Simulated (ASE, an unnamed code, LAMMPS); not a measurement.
# (8,0) carbon nanotube bundle (64 atoms): support functions against a reference, part 2 of 2

Aim: test how closely localised support functions follow the reference on (8,0) carbon nanotube bundle (64 atoms), and at what cost. A setting counts as converged where the r.m.s. difference of forces stays under 1 % of the r.m.s. force.

unnamed code; Kohn-Sham DFT, PBE+D4, PAW (set soft_2), plane waves.

So far. Step 2 (Plane-wave single point): Löwdin charges run from +0.02 to +0.05 e, about a mean that is the spilled charge alone. Within 0.4 eV of the Fermi level the largest share is C p (97 % of the projected weight).

## 3. Local order (continued)

A closer look about C26, picked at random: 13 atoms, nearest first, numbered in the order of the input, with positions taken from that point.

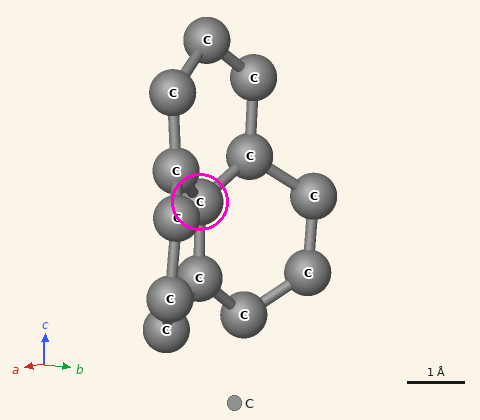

The atoms of the table, within 2.9 Å (arrows a, b, c point along x, y, z); some may hide others; the central atom is ringed.

```
atom      x      y      z  distance (Å)  bonds  Löwdin charge (e)     Fx     Fy  Fz (eV/Å)
 C26   0.00   0.00   0.00          0.00      3               0.03  -1.38  -0.24       0.95
 C23  -0.02   0.03  -1.37          1.37      3               0.05   0.34  -1.17      -2.78
 C29   1.18   0.25   0.70          1.40      3               0.04  -0.14  -1.52       1.56
 C25  -1.21   0.23   0.72          1.42      3               0.04  -1.04   0.27      -0.37
 C30   2.15   0.94   0.02          2.35      3               0.04   1.15  -0.62      -3.01
 C56   1.22   0.15   2.10          2.43      3               0.03  -2.13   0.36       1.69
 C22  -2.26   0.92  -0.03          2.44      3               0.03   2.11  -2.13       1.75
 C20  -1.21   0.22  -2.12          2.45      3               0.03   0.77  -0.07      -0.32
 C24   1.19   0.17  -2.15          2.46      3               0.03  -0.14   0.65       1.83
 C52  -1.23   0.23   2.13          2.47      3               0.04   0.65  -0.43       0.12
 C19  -2.18   0.90  -1.39          2.74      3               0.05  -2.47   1.02      -2.62
 C27   2.21   0.89  -1.42          2.77      3               0.04  -0.15   0.39      -0.08
 C55  -0.06  -0.01   2.89          2.89      3               0.04   2.02  -0.43      -4.30
```

The column of bonds counts only the pairs C-C within 1.85 Å; other neighbours, such as metal atoms beside each other in a compound, aren't counted, and periodic images can show an atom twice.

## 4. Support functions medium

The cell is solved in localised support functions. The level medium gives here a grid of 48×48×48 points and a radius of 3.44 Å.

This step: Kohn-Sham DFT, PBE+D4, PAW (set soft_2), localised support functions (medium) (unnamed code).

File input.yaml:

```yaml
crystal:
  lattice:
    - [9.56434, 0.0, 0.0]
    - [-4.78217, 8.28296, 0.0]
    - [0.0, 0.0, 8.52169]
  atoms:
    [... the 64 atom lines of step 2 ...]
kpoints:
  mp_grid: { grid: [2, 2, 2] }
hamiltonian:
  xc: pbe
  dispersion: d4
scf:
  occupations: { method: gaussian, width: 0.025 }
  eigensolver: { kind: { support_functions: { accuracy: medium } } }
  max_iter: 150
output:
  forces: true
  eigenvalues: true
```

Launch:

```
dft run input.yaml --threads 8 --pin off --max-ram 15872MiB --backend cpu --events-out ev --progress --plain --runs-dir out
```

Numbers of over 12 decimals in the logs are rounded to 6 here.

Log:

```text
Warning: scf.eigensolver.kind.support_functions: disabling space-group detection — the functions' gradient is summed over unrotated k-points, so no spatial operation reduces the k-mesh or symmetrises the density; time reversal is kept, so that k and −k are solved as one point where they differ and the mesh holds both, and exact exchange and, on two spinor components, a DFT+U term hold to it where the run has them: [...]
settings of this run that can trade accuracy for cost: scf.eigensolver.kind.support_functions [...]
[...]
Crystal: 64 atoms, lattice volume = 675.097 Å³
Basis set: ecut = 420 eV, 13193 PW (Γ), exchange–correlation on 128×128×120 points (8 copies of the dense FFT grid, shifted against one another)
Bands: 154, of which v1, the nominal top of the filled ones, is band 128 counted from 1 (127 counted from 0)
Symmetry: 1 space group operations
k-points: 8
[...]
Eigensolver: Support functions (medium, 48×48×48 points, laid for a spacing of at most 0.228497 Å, radius 3.438927 Å, 9 sites without an atom, 1 species' potentials softened for the grid, 1 wholly corrected for its errors in the mean over positions, 1 with the egg-box correction, energy correction by stochastic trace)
[...]
SCF iter   1: F=—  HF=-16066.566806 eV  |F-HF|=—  |Δ(HF+E_count)|=         —  Δρ=1.01e-1  dr2=6.84e1  ethr=1.00e-1
[...]
SCF iter  12: F=—  HF=-16051.735900 eV  |F-HF|=—  |Δ(HF+E_count)|=   6.47e-4  Δρ=1.03e-5  dr2=1.34e-6  ethr=3.22e-9  κ⁻¹=8.5e-6(r=7)
SCF iter  13: F=-16051.735900 eV  HF=-16051.735900 eV  |F-HF|=4.28e-8  |Δ(HF+E_count)|=   8.78e-7  Δρ=4.17e-6  dr2=2.02e-7  ethr=5.22e-10
SCF 1 converged in 13 iterations: F = -16051.742891 eV  dr2 = 2.02e-7
[...]
SCF converged after 13 iterations
Stability not checked: this state was not tested for a lower state beside it, because the mixer in use, unlike msr1, does not test its closes by its own steps (another_mixer; see scf.mixing.algorithm and scf.lower_state_search)
Free energy (F): -16051.742891 eV
[...]
Internal energy: -16051.742032 eV  (E = F + TS)
E sigma→0 (E₀):  -16051.742461 eV
Entropy (-TS):   -0.000859 eV (-0.013 meV/atom)
Fermi energy:    5.231712 eV
[...]
Σ components = -16051.742891   (vs F -16051.742891, Δ=0.00e0)
--- Forces (eV/Å), atoms counted from 1 ---
  atom   1  C      0.41389115    -0.44480661    -0.34777877
  atom   2  C      0.31403711     2.63745080     4.21556239
  atom   3  C     -2.25250483     0.98750789    -0.08642609
  atom   4  C      2.16312650    -0.41115777     2.68105787
[...]
atom  64  C      1.66519949    -2.26753746    -2.12954586
  max |Σ_I F_I| component: 9.01e-4 eV/Å
--- Band table (eV; the first three rows and the last of 8) ---
[...]
```

It took 32 s on 8 threads of AMD EPYC 9R45, shared host; peak memory 2.3 GiB.

The program notes that the band table was not solved further than the SCF left it and it switched symmetry off.

Keys that differ from the reference: support_functions.accuracy = "medium" and scf.max_iter = 150.

Forces differ from the reference by 1.3 meV/Å r.m.s., 0.070 % of their size, well within a tolerance of 1 %; the energy by -3.7 meV/atom. It took 32 s and 13 cycles; the reference's time can't be set against it, since the two runs asked for unlike analyses.

## 5. The ladder side by side

Differences are against the plane-wave reference (Kohn-Sham DFT, PBE+D4, PAW (set soft_2), plane waves), whose r.m.s. force component is 1.92 eV/Å. Energies are set beside the reference only for runs with its functional, potentials and electron count. Times are for 8 threads of AMD EPYC 9R45, shared host. The reference's time includes the DOS, the stress and grids, which some other runs skip.

```
                     run  Δ force, r.m.s. (meV/Å)  share of r.m.s. force (%)  Δ energy (meV/atom)  cycles   time  host memory (GiB)
               reference                        -                          -                    -       8  8.4 s                4.7
support functions medium                     1.35                     0.0701                -3.70      13   32 s                2.3
```

## 6. What came out

```yaml
free_energy_per_atom: -250.8048 eV/atom
density: 1.891 g/cm³
pressure: 7.006 GPa
r_m_s_force_component: 1.921 eV/Å
wall_time_of_the_2_dft_runs: 41 s
```

Against plane waves at 420 eV, the forces differ by 1.3 meV/Å (0.070 %) with support functions medium. At 64 atoms the run with support functions medium takes roughly 3.9 times the time of plane waves (whose run also made extra analyses, so the like-for-like ratio is larger), in 13 SCF cycles against 8. Differences between support functions and plane waves include what basis error the plane-wave run still has.

Counting bands leaves a spacing of only 0.059 eV (on the run's k-points), which the smearing bridges: 2 levels are partly filled by over 2 %, so a gap, if any, is small at this level. Counting bonds as in the table, all C atoms have 3 bonded neighbours.

What to keep in mind: The geometry was built by rule, was displaced at random and isn't relaxed at this level: its force components are 1.9 eV/Å r.m.s. The stress is far from hydrostatic: its diagonal is 6.3, 10.1, 4.6 GPa, compression counted positive. The pressure of 7.0 GPa belongs to a cell and atoms that aren't relaxed at this level.

[Logs are printed without paths, hosts, clocks, repeated set-up lines and the standing remarks that a program may print on its own settings, such as how far it seeks lower states.]

[Hosts, paths, dates, database ids (printed as entryN), source tags and the programs' standing remarks are cut or masked in the printed files.]
